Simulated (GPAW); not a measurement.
# Screening of a field by black arsenene monolayer, part 2 of 2

Aim: the dipole that a field along the normal induces in black arsenene monolayer.

GPAW 26.7.0; GPAW, PAW setups; layer in a repeated cell with vacuum, relaxation of atoms and in-plane cell (the session's first sound run).

So far, upper work function (eV): step 3 (plane waves, PBE) 4.24.

## 6. Field on

Level of this step: GPAW, PAW setups; slab in vacuum (GPAW).

run.py

```python
import json
import numpy as np
from ase import Atoms
from gpaw import GPAW, PW
from gpaw.external import ConstantElectricField

slab = Atoms(
    ['As', 'As', 'As', 'As'],
    positions=[
        [0.33613, 0.00000, 9.00000],
        [2.03879, 1.84350, 9.00001],
        [4.41530, -0.00000, 11.40368],
        [2.71263, 1.84350, 11.40368]],
    cell=[[4.75142, 0.0, 0.0], [0.0, 3.687, 0.0], [0.0, 0.0, 20.4037]],
    pbc=[True, True, False])

slab.calc = GPAW(mode=PW(400), xc='PBE', kpts={'size': (6, 8, 1), 'gamma': True},
                 occupations={'name': 'fermi-dirac', 'width': 0.05}, nbands='160%',
                 convergence={'density': 1e-05}, maxiter=200,
                 poissonsolver={'dipolelayer': 'xy'},
                 external=ConstantElectricField(-0.05, [0, 0, 1]),
                 symmetry={'tolerance': 1e-3}, txt='slab.txt')
result = {}
energy = slab.get_potential_energy()
fermi = slab.calc.get_fermi_level()
v = slab.calc.get_electrostatic_potential().mean((0, 1)) - fermi
n = slab.calc.get_pseudo_density().mean((0, 1))
L = slab.cell[2, 2]
z = np.arange(len(v)) * L / len(v)
low, high = slab.positions[:, 2].min(), slab.positions[:, 2].max()
below, above = np.interp([low - 6.8, high + 6.8], z, v)
slopes = [np.interp(x, z, np.gradient(v, z)) for x in (low - 6.8, high + 6.8)]
eps = np.array([[slab.calc.get_eigenvalues(k, s) for k in range(len(slab.calc.get_ibz_k_points()))]
                for s in range(slab.calc.get_number_of_spins())]) - fermi
top, bottom = eps[eps < 0].max(), eps[eps > 0].min()
dipole = slab.get_dipole_moment()[2]
print(f'energy {energy:.4f} eV, Fermi level {fermi:.4f} eV, dipole {dipole:.5f} e A')
print(f'potential 6.8 A off the faces, from the Fermi level: lower {below:.4f} eV, upper {above:.4f} eV')
print(f'slope of the potential there: lower {slopes[0]:.5f}, upper {slopes[1]:.5f} eV/A')
print(f'nearest levels on the mesh: {top:.4f} and {bottom:.4f} eV')
print('magnetic moment', round(slab.get_magnetic_moment(), 3))
result.update(energy=energy, fermi=fermi, dipole=dipole, below=below, above=above, slopes=slopes, edges=[top, bottom],
              z=z.tolist(), v=v.tolist(), n=n.tolist(), positions=slab.positions.tolist(),
              forces=slab.get_forces(apply_constraint=False).tolist(), moments=slab.get_magnetic_moments().tolist())
json.dump(result, open('result.json', 'w'))
```

The run is started by

```console
OMP_NUM_THREADS=1 OPENBLAS_NUM_THREADS=1 python run.py
```

The program printed:

```text
energy -18.4865 eV, Fermi level -1.5780 eV, dipole -0.02423 e A
potential 6.8 A off the faces, from the Fermi level: lower 4.1105 eV, upper 4.3608 eV
slope of the potential there: lower -0.00002, upper 0.00003 eV/A
nearest levels on the mesh: -0.4474 and 0.4065 eV
magnetic moment 0.0
```

Wall time 33 s (1 thread of Arm Neoverse V2, shared host); peak memory 0.26 GiB.

Table of electrostatic potential energy of an electron (without an applied field's), less the Fermi level, planar mean by z:

```
z (Å)  electrostatic potential energy of an electron (without an applied field's), less the Fermi level, planar mean (eV)
    0                                                                                                                4.24
    1                                                                                                                4.11
    2                                                                                                                4.11
    3                                                                                                                4.11
    4                                                                                                                4.11
    5                                                                                                                4.11
    6                                                                                                                4.10
    7                                                                                                                3.95
    8                                                                                                                1.11
    9                                                                                                               -18.7
   10                                                                                                               0.172
   11                                                                                                               -10.6
   12                                                                                                               -4.75
   13                                                                                                                3.82
   14                                                                                                                4.33
   15                                                                                                                4.36
   16                                                                                                                4.36
   17                                                                                                                4.36
   18                                                                                                                4.36
   19                                                                                                                4.36
   20                                                                                                                4.36
```

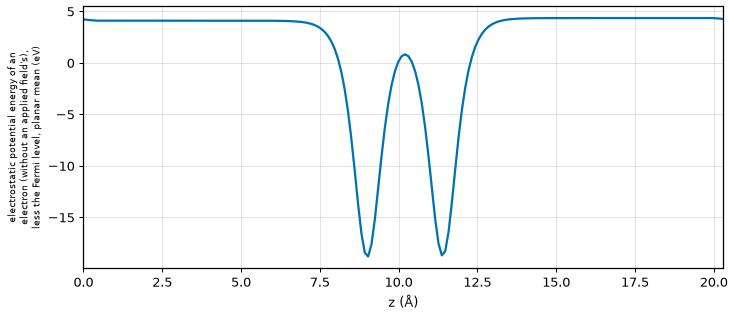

Electrostatic potential energy of an electron (without an applied field's), less the Fermi level, planar mean, plotted against z.

## 7. In a field

Changes to run.py since step 6:

```diff
@@ -20,3 +20,3 @@
                  poissonsolver={'dipolelayer': 'xy'},
-                 external=ConstantElectricField(-0.05, [0, 0, 1]),
+                 external=ConstantElectricField(0.05, [0, 0, 1]),
                  symmetry={'tolerance': 1e-3}, txt='slab.txt')
```

The program printed:

```text
energy -18.4865 eV, Fermi level -1.5780 eV, dipole 0.02423 e A
potential 6.8 A off the faces, from the Fermi level: lower 4.3608 eV, upper 4.1105 eV
slope of the potential there: lower -0.00003, upper 0.00002 eV/A
nearest levels on the mesh: -0.4474 and 0.4065 eV
magnetic moment 0.0
```

Wall time 33 s (1 thread); peak memory 0.26 GiB.

## 8. Field on

Changes to run.py since step 7:

```diff
@@ -20,3 +20,3 @@
                  poissonsolver={'dipolelayer': 'xy'},
-                 external=ConstantElectricField(0.05, [0, 0, 1]),
+                 external=ConstantElectricField(0.1, [0, 0, 1]),
                  symmetry={'tolerance': 1e-3}, txt='slab.txt')
```

The program printed:

```text
energy -18.4883 eV, Fermi level -1.5786 eV, dipole 0.04846 e A
potential 6.8 A off the faces, from the Fermi level: lower 4.4867 eV, upper 3.9861 eV
slope of the potential there: lower -0.00003, upper 0.00002 eV/A
nearest levels on the mesh: -0.4472 and 0.4063 eV
magnetic moment 0.0
```

The job ended after 33 s (1 thread; peak memory 0.26 GiB).

The dipole is now 0.0485 e Å, against -2.9e-4 in the run without a field.

## 9. Field on

Changes to run.py since step 8:

```diff
@@ -20,3 +20,3 @@
                  poissonsolver={'dipolelayer': 'xy'},
-                 external=ConstantElectricField(0.1, [0, 0, 1]),
+                 external=ConstantElectricField(0.2, [0, 0, 1]),
                  symmetry={'tolerance': 1e-3}, txt='slab.txt')
```

The program printed:

```text
energy -18.4956 eV, Fermi level -1.5810 eV, dipole 0.09693 e A
potential 6.8 A off the faces, from the Fermi level: lower 4.7401 eV, upper 3.7388 eV
slope of the potential there: lower -0.00003, upper 0.00002 eV/A
nearest levels on the mesh: -0.4464 and 0.4054 eV
magnetic moment 0.0
```

Wall time 33 s (1 thread); peak memory 0.26 GiB.

The dipole is now 0.0969 e Å, against -2.9e-4 in the run without a field.

## 10. Field on

Changes to run.py since step 9:

```diff
@@ -20,3 +20,3 @@
                  poissonsolver={'dipolelayer': 'xy'},
-                 external=ConstantElectricField(0.2, [0, 0, 1]),
+                 external=ConstantElectricField(0.3, [0, 0, 1]),
                  symmetry={'tolerance': 1e-3}, txt='slab.txt')
```

The program printed:

```text
energy -18.5077 eV, Fermi level -1.5851 eV, dipole 0.14544 e A
potential 6.8 A off the faces, from the Fermi level: lower 4.9958 eV, upper 3.4935 eV
slope of the potential there: lower -0.00003, upper 0.00002 eV/A
nearest levels on the mesh: -0.4449 and 0.4039 eV
magnetic moment 0.0
```

Wall time 36 s (1 thread); peak memory 0.26 GiB.

The electrostatic potential energy of an electron (without an applied field's), less the Fermi level, planar mean by z:

```
z (Å)  electrostatic potential energy of an electron (without an applied field's), less the Fermi level, planar mean (eV)
    0                                                                                                                4.24
    1                                                                                                                5.00
    2                                                                                                                5.00
    3                                                                                                                5.00
    4                                                                                                                5.00
    5                                                                                                                4.99
    6                                                                                                                4.98
    7                                                                                                                4.81
    8                                                                                                                1.83
    9                                                                                                               -18.3
   10                                                                                                               0.246
   11                                                                                                               -10.8
   12                                                                                                               -5.35
   13                                                                                                                3.00
   14                                                                                                                3.47
   15                                                                                                                3.49
   16                                                                                                                3.49
   17                                                                                                                3.49
   18                                                                                                                3.49
   19                                                                                                                3.49
   20                                                                                                                3.52
```

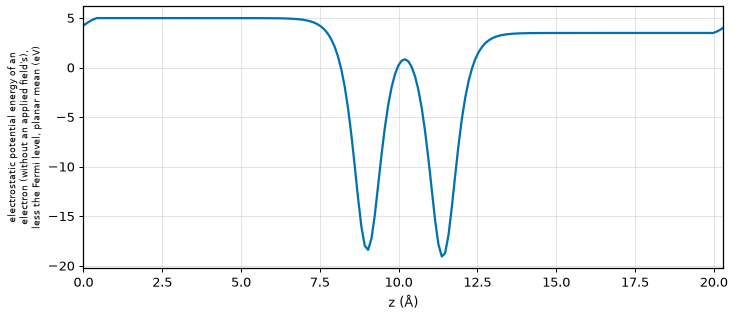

Electrostatic potential energy of an electron (without an applied field's), less the Fermi level, planar mean, plotted against z.

The dipole is now 0.145 e Å, against -2.9e-4 in the run without a field.

## 11. The series

The members are put on one axis.

This step: induced dipole against applied field (GPAW 26.7.0).

The dipole along the normal by field:

```
field (V/Å)  dipole along the normal (e·Å)
     -0.200                        -0.0969
     -0.100                        -0.0485
     -0.050                        -0.0242
      0.000                        -2.9e-4
      0.050                         0.0242
      0.100                         0.0485
      0.200                         0.0969
      0.300                          0.145
```

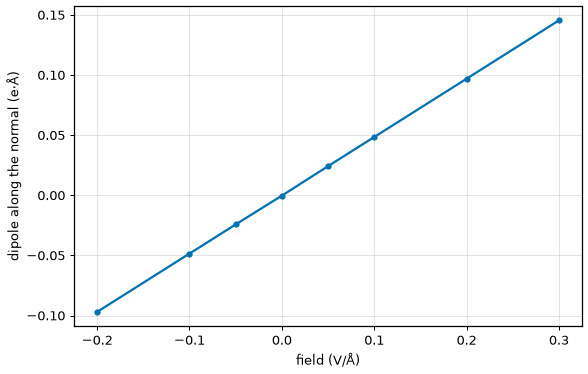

Dipole along the normal against field.

## 12. A changed run

One more run, with changed settings.

This step: GPAW, PAW setups; slab in vacuum (GPAW 26.7.0).

Changes to run.py since step 10:

```diff
@@ -4,3 +4,2 @@
 from gpaw import GPAW, PW
-from gpaw.external import ConstantElectricField
 
@@ -16,7 +15,6 @@
 
-slab.calc = GPAW(mode=PW(400), xc='PBE', kpts={'size': (6, 8, 1), 'gamma': True},
+slab.calc = GPAW(mode=PW(400), xc='PBE', kpts={'size': (1, 1, 1), 'gamma': True},
                  occupations={'name': 'fermi-dirac', 'width': 0.05}, nbands='160%',
-                 convergence={'density': 1e-05}, maxiter=200,
+                 convergence={'density': 1e-05}, maxiter=100,
                  poissonsolver={'dipolelayer': 'xy'},
-                 external=ConstantElectricField(0.3, [0, 0, 1]),
                  symmetry={'tolerance': 1e-3}, txt='slab.txt')
```

The program printed:

```text
energy -13.5855 eV, Fermi level -1.6873 eV, dipole -0.00029 e A
potential 6.8 A off the faces, from the Fermi level: lower 4.4238 eV, upper 4.4259 eV
slope of the potential there: lower -0.00002, upper 0.00002 eV/A
nearest levels on the mesh: -0.4199 and 0.4199 eV
magnetic moment 0.0
```

Elapsed: 3.3 s, on 1 thread; peak memory 0.18 GiB.

The run finished. A setting was moved off its sound value on purpose, so it serves as a test and not as the result.

The fault put into the input: one k-point (kpts = [1, 1]).

The two runs compared:

```
                    quantity  this run  sound run  difference
    upper work function (eV)    4.4259     4.2364       0.189
    lower work function (eV)    4.4238     4.2344       0.189
upper ionisation energy (eV)    4.8457     4.6839       0.162
```

One result that differs is the lower work function, 4.42 eV against 4.23 eV.

## 13. Results

| Item | Value |
| --- | --- |
| work function, both faces (Fermi level placed in the gap by the smearing) | 4.24 eV |
| ionisation energy from the upper face (highest filled level on the mesh) | 4.68 eV |
| electron affinity from the upper face (lowest empty Kohn-Sham level on the mesh) | 3.83 eV |
| dipole along the normal | -2.9e-4 e Å |
| induced dipole per field | 0.485 e Å per V/Å |
| out-of-plane polarisability per area, α/(ε0 A) | 5.01 Å |

The field induces 0.485 e Å per V/Å, a polarisable thickness α/(ε0 A) of 5.01 Å beside 2.40 Å between the outermost nuclei. A perfect conductor would give the distance between its two image planes; a dielectric of thickness t gives t(1 - 1/ε). The levels nearest the Fermi level on the mesh lie 0.854 eV apart, so the slab is gapped there: the smearing puts the Fermi level inside the gap, and from either face the ionisation energy is the work function plus 0.45 eV. Both are Kohn-Sham levels on the mesh, and semilocal gaps are too small, so the affinity tends to come out too large and the ionisation energy too small. The induced dipole is linear in the field over this range. The small printed dipole stands for a step of 3.0 meV from the lower to the upper face, and the probes find 2.1 meV; values this small are near the numerical noise of both. The layer's cell and atoms come from the relaxation; spin-orbit coupling and temperature are left out.

[Logs are printed without paths, hosts, clocks, repeated set-up lines and the standing remarks that a program may print on its own settings, such as how far it seeks lower states.]

[Hosts, paths, dates, database ids (printed as entryN), source tags and the programs' standing remarks are cut or masked in the printed files.]
